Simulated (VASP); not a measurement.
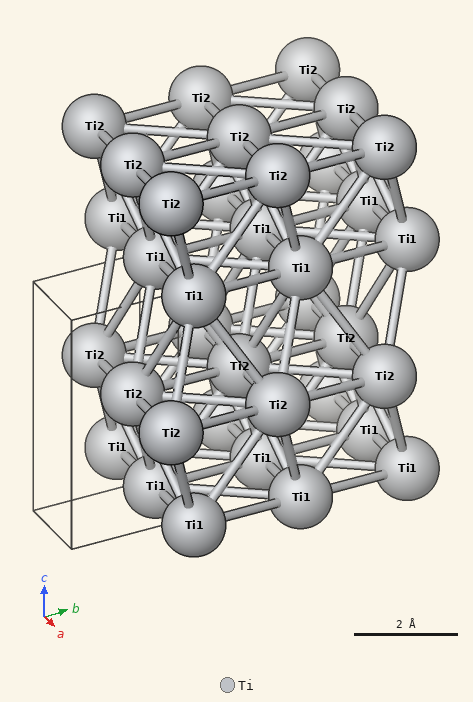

The structure (ball-and-stick view of the cell of the calculation, repeated 3 × 3 × 2, seen slightly off an axis; atoms are numbered from 1 in the order of the input). Near neighbours in the crystal (not all of them lie inside the picture): Ti has 12 Ti at 2.86 to 2.92 Å.

Potential calculation of Ti

- system: Ti (P6₃/mmc, 2 atoms in the cell)
- method: Kohn-Sham DFT of a periodic cell, PBE with D4, VASP PAW PBE potentials, recommended, no spin polarisation (VASP 6.6.1)

The structure was built on a prototype by a generator; it need not be a known phase. It belongs to a series of runs on one base structure; here: ladder = pbe-d4.

**INCAR**
```
PREC     = Accurate       # precision mode
ENCUT    = 520            # plane-wave cutoff, eV
EDIFF    = 1E-7           # SCF threshold, eV
ISMEAR   = 1              # smearing method
SIGMA    = 0.1            # smearing width, eV
LREAL    = F              # projectors in reciprocal space
LASPH    = T              # aspherical terms in the spheres
NELM     = 100            # most SCF steps
ALGO     = Normal         # electronic algorithm
ISIF     = 2              # what is computed and relaxed
LWAVE    = F              # write WAVECAR
LCHARG   = T              # write CHGCAR
GGA      = PE             # functional
IVDW     = 13             # dispersion correction
LVHAR    = T
```

**KPOINTS**
```
regular mesh
0
Gamma
  16 16 10
```

**POSCAR**
```
Ti                                      
1.0
    2.9205992406      0.0000000000      0.0000000000
   -1.4602996203      2.5293131356      0.0000000000
   -0.0000000000     -0.0000000000      4.6163842327
  Ti            
     2
Direct
     0.3333333300000021    0.6666666699999979    0.2500000000000000
     0.6666666699999979    0.3333333300000021    0.7500000000000000
```

Run as:
```bash
cat potpaw_PBE.64/Ti_sv/POTCAR > POTCAR
mpirun -np 1 vasp_std > vasp.out
```

**OSZICAR**
```
N       E                     dE             d eps       ncg     rms          rms(c)
DAV:   1     0.247975952289E+03    0.24798E+03   -0.13660E+04  5776   0.188E+03
DAV:   2     0.108553929595E+02   -0.23712E+03   -0.23582E+03  5960   0.495E+02
DAV:   3    -0.164997074942E+02   -0.27355E+02   -0.27076E+02 11296   0.136E+02
DAV:   4    -0.176282171865E+02   -0.11285E+01   -0.11285E+01  5968   0.293E+01
DAV:   5    -0.176920007434E+02   -0.63784E-01   -0.63783E-01  9480   0.478E+00    0.121E+01
DAV:   6    -0.156584915140E+02    0.20335E+01   -0.76083E+00  6776   0.324E+01    0.310E+00
DAV:   7    -0.156470895815E+02    0.11402E-01   -0.80892E-01  8664   0.776E+00    0.206E+00
DAV:   8    -0.156776350627E+02   -0.30545E-01   -0.23384E-01  6800   0.640E+00    0.728E-01
DAV:   9    -0.156677572757E+02    0.98778E-02   -0.57202E-02  6912   0.277E+00    0.655E-02
DAV:  10    -0.156679901486E+02   -0.23287E-03   -0.25170E-03  9048   0.417E-01    0.888E-02
DAV:  11    -0.156680304738E+02   -0.40325E-04   -0.21366E-04  6760   0.133E-01    0.257E-02
DAV:  12    -0.156680193693E+02    0.11104E-04   -0.34983E-05  8112   0.502E-02    0.665E-03
DAV:  13    -0.156680207346E+02   -0.13653E-05   -0.93922E-07  7016   0.104E-02    0.138E-03
DAV:  14    -0.156680217175E+02   -0.98292E-06   -0.18505E-07  4992   0.396E-03    0.397E-04
DAV:  15    -0.156680219282E+02   -0.21072E-06   -0.41395E-08  3648   0.205E-03    0.185E-04
DAV:  16    -0.156680219503E+02   -0.22114E-07   -0.13006E-08  3448   0.121E-03
   1 F= -.16078828E+02 E0= -.16078882E+02  d E =0.164423E-03
```

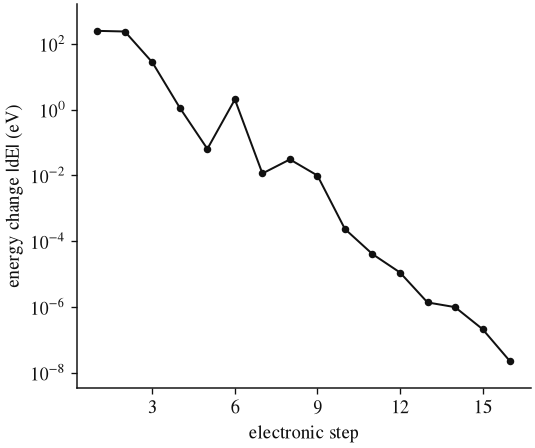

Convergence of the self-consistent field: energy change |dE| against the electronic step. It takes 16 electronic steps. The density is held fixed in the first few steps, and dE rises again when its update begins.

**Parts of OUTCAR**
```
PREC = Accurate
   ENCUT = 520
   EDIFF = 1E-7
   ISMEAR = 1
   LREAL = F
   LASPH = T
   NELM = 100
   ISIF = 2
   GGA = PE
   IVDW = 13

 ion  position               nearest neighbor table
   1  0.333  0.667  0.250-   2 2.86   2 2.86   2 2.86   2 2.86   2 2.86   2 2.86
   2  0.667  0.333  0.750-   1 2.86   1 2.86   1 2.86   1 2.86   1 2.86   1 2.86

  LATTYP: Found a hexagonal cell.
 ALAT       =     2.9205992406
 C/A-ratio  =     1.5806291286

  Lattice vectors:

 A1 = (   2.9205992406,   0.0000000000,   0.0000000000)
 A2 = (  -1.4602996203,   2.5293131356,   0.0000000000)
 A3 = (   0.0000000000,   0.0000000000,   4.6163842327)

Analysis of symmetry for initial positions (statically):
=====================================================================
 Subroutine PRICEL returns:
 Original cell was already a primitive cell.

 Routine SETGRP: Setting up the symmetry group for a
 hexagonal supercell.

 Subroutine GETGRP returns: Found 24 space group operations
 (whereof 12 operations were pure point group operations)
 out of a pool of 24 trial point group operations.

The static configuration has the point symmetry D_3d.
 The point group associated with its full space group is D_6h.

Analysis of symmetry for dynamics (positions and initial velocities):
=====================================================================
 Subroutine PRICEL returns:
 Original cell was already a primitive cell.

 Routine SETGRP: Setting up the symmetry group for a
 hexagonal supercell.

 Subroutine GETGRP returns: Found 24 space group operations
 (whereof 12 operations were pure point group operations)
 out of a pool of 24 trial point group operations.

The dynamic configuration has the point symmetry D_3d.
 The point group associated with its full space group is D_6h.

 Subroutine INISYM returns: Found 24 space group operations
 (whereof 12 operations are pure point group operations),
 and found     1 'primitive' translations

----------------------------------------------------------------------------------------

                                     Primitive cell

  volume of cell :      34.1017

  direct lattice vectors                    reciprocal lattice vectors
     2.920599241  0.000000000  0.000000000     0.342395487  0.197682127  0.000000000
    -1.460299620  2.529313136  0.000000000     0.000000000  0.395364254  0.000000000
     0.000000000  0.000000000  4.616384233     0.000000000  0.000000000  0.216619750

  length of vectors
     2.920599241  2.920599240  4.616384233     0.395364253  0.395364254  0.216619750

  position of ions in fractional coordinates (direct lattice)
     0.333333330  0.666666670  0.250000000
     0.666666670  0.333333330  0.750000000

  ion indices of the primitive-cell ions
   primitive index   ion index
                 1           1
                 2           2

----------------------------------------------------------------------------------------

 KPOINTS: regular mesh

Automatic generation of k-mesh.
 Grid dimensions read from file:
 generate k-points for:   16   16   10

 Generating k-lattice:

  Cartesian coordinates                     Fractional coordinates (reciprocal lattice)
     0.021399718  0.012355133  0.000000000     0.062500000 -0.000000000  0.000000000
     0.000000000  0.024710266  0.000000000     0.000000000  0.062500000  0.000000000
     0.000000000  0.000000000  0.021661975     0.000000000  0.000000000  0.100000000

  Length of vectors
     0.024710266  0.024710266  0.021661975

  Shift w.r.t. Gamma in fractional coordinates (k-lattice)
     0.000000000  0.000000000  0.000000000

 Subroutine IBZKPT returns following result:
 ===========================================

 Found    180 irreducible k-points:

 Following reciprocal coordinates:
            Coordinates               Weight
  0.000000  0.000000  0.000000      1.000000
  0.062500  0.000000  0.000000      6.000000
  0.125000  0.000000  0.000000      6.000000
  0.187500  0.000000  0.000000      6.000000
  0.250000  0.000000  0.000000      6.000000
  0.312500  0.000000  0.000000      6.000000
  0.375000  0.000000  0.000000      6.000000
  0.437500  0.000000  0.000000      6.000000
  0.500000  0.000000  0.000000      3.000000
  0.062500  0.062500  0.000000      6.000000
  0.125000  0.062500  0.000000     12.000000
  0.187500  0.062500  0.000000     12.000000
  0.250000  0.062500  0.000000     12.000000
  0.312500  0.062500  0.000000     12.000000
  0.375000  0.062500  0.000000     12.000000
  0.437500  0.062500  0.000000     12.000000
  0.125000  0.125000  0.000000      6.000000
  0.187500  0.125000  0.000000     12.000000
  0.250000  0.125000  0.000000     12.000000
  0.312500  0.125000  0.000000     12.000000
  0.375000  0.125000  0.000000     12.000000
  0.437500  0.125000  0.000000      6.000000
  0.187500  0.187500  0.000000      6.000000
  0.250000  0.187500  0.000000     12.000000
 [... further k-points ...]
   k-points           NKPTS =    180   k-points in BZ     NKDIM =    180   number of bands    NBANDS=     16
   number of dos      NEDOS =    301   number of ions     NIONS =      2
   total plane-waves  NPLWV =  20736
   dimension x,y,z NGX =    24 NGY =   24 NGZ =   36
   dimension x,y,z NGXF=    48 NGYF=   48 NGZF=   72
   ions per type =               2
   NGX,Y,Z   is equivalent  to a cutoff of  13.66, 13.66, 12.96 a.u.
   NGXF,Y,Z  is equivalent  to a cutoff of  27.32, 27.32, 25.93 a.u.
 SYSTEM =  unknown system
   PREC   = accura    normal or accurate (medium, high low for compatibility)
   ISTART =      0    job   : 0-new  1-cont  2-samecut
   ICHARG =      2    charge: 1-file 2-atom 10-const
   ISPIN  =      1    spin polarized calculation?
   LNONCOLLINEAR =      F non collinear calculations
   LSORBIT =      F    spin-orbit coupling
   LASPH  =      T    aspherical Exc in radial PAW
   ENCUT  =  520.0 eV  38.22 Ry    6.18 a.u.   5.43  5.43  8.58*2*pi/ulx,y,z
   NELM   =    100;   NELMIN=  2; NELMDL= -5     # of ELM steps
   EDIFF  = 0.1E-06   stopping-criterion for ELM
   LREAL  =      F    real-space projection
   EDIFFG = 0.1E-05   stopping-criterion for IOM
   NSW    =      0    number of steps for IOM
   IBRION =     -1    ionic relax: 0-MD 1-quasi-New 2-CG
   NFREE  =      0    steps in history (QN), initial steepest desc. (CG)
   ISIF   =      2    stress and relaxation
   ISYM   =      2    0-nonsym 1-usesym 2-fastsym
   POTIM  = 0.5000    time-step for ionic-motion
   TEBEG  =    0.0;   TEEND  =   0.0 temperature during run
   PSTRESS=    0.0 pullay stress
   NELECT =      24.0000    total number of electrons
   NUPDOWN=      -1.0000    fix difference up-down
   EMIN   =  10.00;   EMAX   =-10.00  energy-range for DOS
   EFERMI =   0.00;   METHOD = LEGACY
   ISMEAR =     1;   SIGMA  =   0.10  broadening in eV -4-tet -1-fermi 0-gaus
   EFERMI_NEDOS =   21; number of points for ismear=-14 and -15
   IALGO  =     38    algorithm
   IMIX   =      4    mixing-type and parameters
     AMIX     =   0.40;   BMIX     =  1.00
     AMIX_MAG =   1.60;   BMIX_MAG =  1.00
  volume/ion in A,a.u.               =      17.05       115.06
  Fermi-wavevector in a.u.,A,eV,Ry     =   1.456196  2.751811 28.851234  2.120506
  Thomas-Fermi vector in A             =   2.573142
   LORBIT       =      0    0 simple, 1 ext, 2 COOP (PROOUT), +10 PAW based schemes
   GGA     = PE    functional components
   LHFCALC =     F    Hartree Fock is set to
   AEXX    =    0.0000 exact exchange contribution
   IVDW    =    13    specifies the selected vdW correction
   VDW_S6         =  1.00000000  s6, scaling of the dipole-dipole dispersion
   VDW_S8         =  0.95948085  s8, scaling of the dipole-quadrupole dispersion
   VDW_A1         =  0.38574991  a1, scaling of the critical radii
   VDW_A2         =  4.80688534  a2, offset of the critical radii
   VDW_S9         =  1.00000000  s9, scaling of the three-body dispersion
   VDW_RADIUS     = 31.75063494  two-body interaction cutoff (in Angstroms)
   VDW_CNRADIUS   = 15.87531747  CN, coordination number cutoff (in Angstroms)
   LEPSILON=     F    determine dielectric tensor
   LRPA    =     F    only Hartree local field effects (RPA)
 non-spin polarized calculation
 Methfessel and Paxton  Order N= 1 SIGMA  =   0.10
  energy-cutoff  :      520.00
  volume of cell :       34.10
 maximum number of plane-waves:       954
 NGX is ok and might be reduce to    24
   NGX = 11   NGY = 11   NGZ = 17

 number of electron      23.9999999 magnetization

 Free energy of the ion-electron system (eV)
  ---------------------------------------------------
  ext. energy  EPLUGINS =         0.00000000
  ---------------------------------------------------
  free energy    TOTEN  =       -15.66802195 eV

  energy without entropy =      -15.66818637  energy(sigma->0) =      -15.66807676

 E-fermi :   8.5489     XC(G=0): -11.5846     alpha+bet :-16.4750

 val. band max:        8.5433411109   @ k =   0.3125   0.3125   0.3000
 cond. band min:       8.5522885815   @ k =   0.3750   0.1875   0.5000
 fundamental gap:      0.0089474706
 Fermi energy:         8.5488969269

 k-point     1 :       0.0000    0.0000    0.0000
  band No.  band energies     occupation
      1     -48.2985      2.00000
      2     -48.1501      2.00000
      3     -24.9118      2.00000
      4     -24.2274      2.00000
      5     -24.2274      2.00000
      6     -24.1576      2.00000
      7     -24.1199      2.00000
      8     -24.1199      2.00000
      9       2.2778      2.00000
     10       5.7986      2.00000
     11       9.3162     -0.00000
     12       9.3162     -0.00000
     13       9.3712     -0.00000
     14       9.4443     -0.00000
     15       9.8316     -0.00000
     16       9.8316     -0.00000

 k-point     2 :       0.0625    0.0000    0.0000
  band No.  band energies     occupation
      1     -48.2944      2.00000
      2     -48.1485      2.00000
      3     -24.9027      2.00000
      4     -24.2461      2.00000
      5     -24.2337      2.00000
      6     -24.1615      2.00000
      7     -24.1394      2.00000
      8     -24.1223      2.00000
      9       2.3897      2.00000
     10       5.8872      2.00000
     11       9.0914     -0.00000
     12       9.1431     -0.00000
     13       9.3954     -0.00000
     14       9.6214     -0.00000
     15       9.7756     -0.00000
     16       9.9020     -0.00000

 k-point     3 :       0.1250    0.0000    0.0000
  band No.  band energies     occupation
      1     -48.2824      2.00000
      2     -48.1440      2.00000
      3     -24.8760      2.00000
      4     -24.2993      2.00000
      5     -24.2512      2.00000
      6     -24.1942      2.00000
      7     -24.1732      2.00000
      8     -24.1294      2.00000
      9       2.7175      2.00000
     10       6.1334      2.00000
     11       8.6423     -0.03371
     12       8.7530     -0.01398
     13       9.5975     -0.00000
     14       9.6280     -0.00000
     15       9.8805     -0.00000
     16       9.9572     -0.00000

 k-point     4 :       0.1875    0.0000    0.0000
  band No.  band energies     occupation
      1     -48.2641      2.00000
      2     -48.1377      2.00000
      3     -24.8340      2.00000
      4     -24.3797      2.00000
      5     -24.2767      2.00000
      6     -24.2744      2.00000
      7     -24.1929      2.00000
      8     -24.1407      2.00000
      9       3.2360      2.00000
     10       6.4679      2.00000
     11       8.0970      2.00000
     12       8.3898      2.04700
     13       9.4016     -0.00000
     14       9.7305     -0.00000
     15       9.7925     -0.00000
     16       9.9970     -0.00000

 k-point     5 :       0.2500    0.0000    0.0000
  band No.  band energies     occupation
      1     -48.2416      2.00000
      2     -48.1311      2.00000
      3     -24.7800      2.00000
      4     -24.4752      2.00000
      5     -24.3662      2.00000
      6     -24.3057      2.00000
      7     -24.2203      2.00000
      8     -24.1549      2.00000
      9       3.9006      2.00000
     10       6.7450      2.00000
     11       7.6017      2.00000
     12       8.0929      2.00000
     13       9.2705     -0.00000
     14       9.5042     -0.00000
     15       9.6115     -0.00000
     16      10.4713     -0.00000

 [... the levels of 18 k-points are left out ...]

 k-point    24 :       0.2500    0.1875    0.0000
  band No.  band energies     occupation
      1     -48.1911      2.00000
      2     -48.1228      2.00000
      3     -24.6456      2.00000
      4     -24.5927      2.00000
      5     -24.5419      2.00000
      6     -24.3728      2.00000
      7     -24.3011      2.00000
      8     -24.2564      2.00000
      9       5.5666      2.00000
     10       6.9901      2.00000
     11       7.1493      2.00000
     12       7.4465      2.00000
     13       8.7965     -0.00258
     14       9.4261     -0.00000
     15       9.4843     -0.00000
     16      10.8905      0.00000

 [... further k-points ...]

------------------------ aborting loop because EDIFF is reached ----------------------------------------

  DFT-D4 for vdW energy calculation

  Edisp (eV):   -0.41081

  FORCE on cell =-STRESS in cart. coord.  units (eV):
  Direction    XX          YY          ZZ          XY          YZ          ZX
  --------------------------------------------------------------------------------------
  -------------------------------------------------------------------------------------
  Total       0.00642     0.00642     0.00561     0.00000     0.00000     0.00000
  in kB       0.30148     0.30148     0.26336     0.00000     0.00000     0.00000
  external pressure =        0.29 kB  Pullay stress =        0.00 kB

 VOLUME and BASIS-vectors are now :
 -----------------------------------------------------------------------------
  energy-cutoff  :      520.00
  volume of cell :       34.10
      direct lattice vectors                 reciprocal lattice vectors
     2.920599241  0.000000000  0.000000000     0.342395487  0.197682127  0.000000000
    -1.460299620  2.529313136  0.000000000     0.000000000  0.395364254  0.000000000
     0.000000000  0.000000000  4.616384233     0.000000000  0.000000000  0.216619750

 POSITION                                       TOTAL-FORCE (eV/Angst)
 -----------------------------------------------------------------------------------
     -0.00000      1.68621      1.15410        -0.000000     -0.000000      0.000000
      1.46030      0.84310      3.46229         0.000000      0.000000      0.000000
 -----------------------------------------------------------------------------------
    total drift:                               -0.000009      0.000005     -0.000000

  FREE ENERGIE OF THE ION-ELECTRON SYSTEM (eV)
  ---------------------------------------------------
  free  energy   TOTEN  =       -16.0788276371 eV

  energy  without entropy=      -16.0789920602  energy(sigma->0) =      -16.07888244
```

**CONTCAR**
```
Ti
   1.00000000000000
     2.9205992406000001    0.0000000000000000    0.0000000000000000
    -1.4602996203000000    2.5293131355999998    0.0000000000000000
     0.0000000000000000    0.0000000000000000    4.6163842326999998
  Ti
     2
Direct
     0.3333333300000021    0.6666666699999979    0.2500000000000000
     0.6666666699999979    0.3333333300000021    0.7500000000000000

  0.00000000E+00  0.00000000E+00  0.00000000E+00
  0.00000000E+00  0.00000000E+00  0.00000000E+00
```

**Results in brief**

```csv
quantity,value
outcome,converged
space group (tolerance 0.01 Å),P6₃/mmc (194)
electrons treated,24
free energy,−16.0788 eV
dispersion energy,−0.4108 eV
Fermi energy of the self-consistent step,8.549 eV
gap on the k-point mesh,none (metallic)
pressure,0.03 GPa
largest force (length of the vector),under 0.001 eV/Å
hardware,"1 thread of Intel Xeon (Granite Rapids), 64 GiB of memory available, shared host"
wall time,35 s
peak memory,0.21 GiB
```
